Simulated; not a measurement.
# Which metal carries the most channels in a wire one to two nanometres wide, along [100]?

At this width the ballistic limit, the number of open channels for a given cross-section, bounds the conductance of an interconnect. How do the metals compare?

Set-up. Plane waves with PAW datasets (set soft 1), PBE, Fermi-Dirac smearing of 0.05 eV, no spin-orbit coupling, spin for Fe and Ni alone, though thin wires of other open-d metals (V, Pd, Pt, Rh, Ir) may turn magnetic. The thickest wire run for each metal, cut from the fcc or bcc crystal and relaxed, which can rearrange its surface; A = n Ω / c for n atoms of bulk volume Ω in the period c as cut; G counts band crossings, half a G₀ a spin, averaged over the Fermi window at 300 K.

The runs side by side:

| wire | atoms a period | A (Å²) | G at 300 K (G₀) | count at −25 / 0 / +25 meV | G/A (10¹⁵ S/m²) |
| --- | --- | --- | --- | --- | --- |
| Au [100] | 45 | 195 | 18.5 | 21 / 19 / 19 | 0.74 |
| Ag [100] | 45 | 194 | 18.6 | 22 / 14 / 18 | 0.74 |
| Cu [100] | 45 | 148 | 16.2 | 16 / 14 / 15 | 0.85 |
| Pt [100] | 45 | 177 | 20.5 | 27 / 18 / 18 | 0.89 |
| W [100] | 45 | 226 | 27.1 | 23 / 25 / 33 | 0.93 |
| Ni [100] | 45 | 139 | 17.8 | 18 / 17.5 / 16.5 | 0.99 |
| Mo [100] | 45 | 225 | 29.1 | 29 / 29 / 27 | 1.00 |
| Al [100] | 45 | 184 | 25.6 | 26 / 28 / 27 | 1.08 |
| Ir [100] | 45 | 168 | 24.4 | 25 / 24 / 22 | 1.12 |
| Nb [100] | 45 | 247 | 38.5 | 36 / 40 / 41 | 1.21 |
| Rh [100] | 45 | 165 | 26.2 | 24 / 29 / 29 | 1.23 |
| Ta [100] | 45 | 248 | 41.5 | 42 / 45 / 40 | 1.30 |
| Fe [100] | 25 | 100 | 17.5 | 15 / 20 / 15.5 | 1.35 |
| V [100] | 25 | 112 | 23.3 | 24 / 24 / 24 | 1.61 |

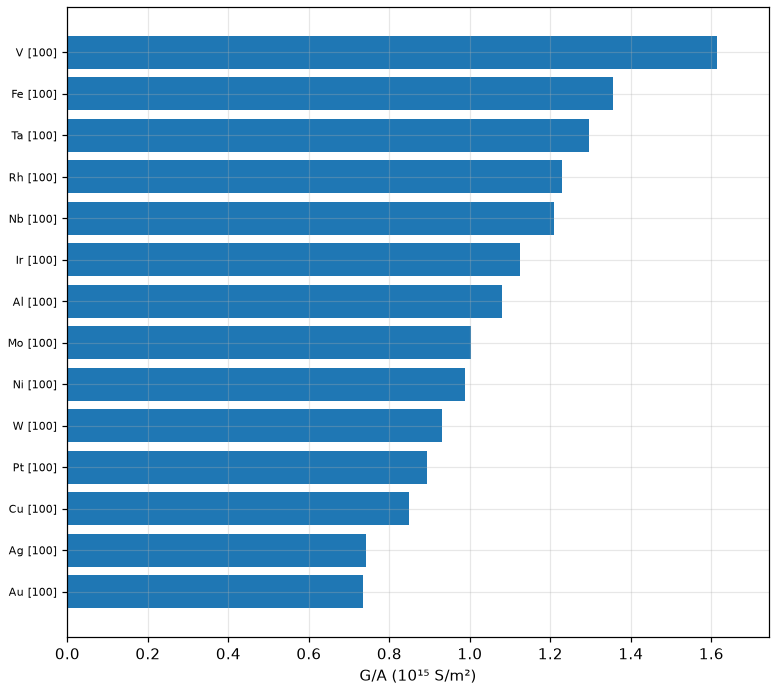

Ballistic conductance per area.

What this shows: G/A runs from 0.74 (Au [100]) to 1.61 × 10¹⁵ S/m² (V [100]). One G₀ per Å² is 7.748 × 10⁻⁵ S / 10⁻²⁰ m² = 7.748 × 10¹⁵ S/m², so for V [100] 23.3 G₀ over 112 Å² gives 1.61 × 10¹⁵.

**Limits.** Wires differ in width, and the counts show how far a shift of 25 meV in the level moves G, by tens of per cent in some rows, so only large gaps in the ranking mean much. The counts are lower bounds, since opposite crossings within one step of the 90-point path cancel, most where bands are dense. Many slow d channels raise the count but scatter easily; the count says nothing of the mean free path. Runs on some systems are kept out of this data set and are not in the table, so it may lack members of the series.

Wall times in the study that this comes from, which may hold more runs than are used here (cutoff 420 eV), on shared hosts:

| run | level | formula | atoms | k-mesh | hardware | runs | wall time |
| --- | --- | --- | --- | --- | --- | --- | --- |
| cell relaxation | PBE | various | 45 | 1×1×20 to 1×1×26 | 1 × NVIDIA GB200 (shared by up to 2 runs) with 16 threads of Arm Neoverse V2 | 11 | 4.5 to 31 s each |
| SCF, bands and DOS | PBE | various | 45 | 1×1×20 to 1×1×26 | 1 × NVIDIA GB200 (shared by up to 2 runs) with 16 threads of Arm Neoverse V2 | 11 | 6.5 to 34 s each |
| cell relaxation | PBE, spin-polarised | Ni | 45 | 1×1×23 | 1 × NVIDIA GB200 (shared by up to 2 runs) with 16 threads of Arm Neoverse V2 | 1 | 69 s |
| SCF, bands and DOS | PBE, spin-polarised | Ni | 45 | 1×1×24 | 1 × NVIDIA GB200 (shared by up to 2 runs) with 16 threads of Arm Neoverse V2 | 1 | 46 s |
| cell relaxation | PBE, spin-polarised | Fe | 25 | 1×1×29 | 4 threads of Intel Xeon Platinum 8488C (Sapphire Rapids) | 1 | 18 min |
| SCF, bands and DOS | PBE, spin-polarised | Fe | 25 | 1×1×30 | 4 threads of Intel Xeon Platinum 8488C (Sapphire Rapids) | 1 | 13 min |
| cell relaxation | PBE | V | 25 | 1×1×27 | 4 threads of Intel Xeon Platinum 8375C at 2.90GHz (Ice Lake) | 1 | 6.8 min |
| SCF, bands and DOS | PBE | V | 25 | 1×1×28 | 4 threads of Intel Xeon Platinum 8375C at 2.90GHz (Ice Lake) | 1 | 5.9 min |
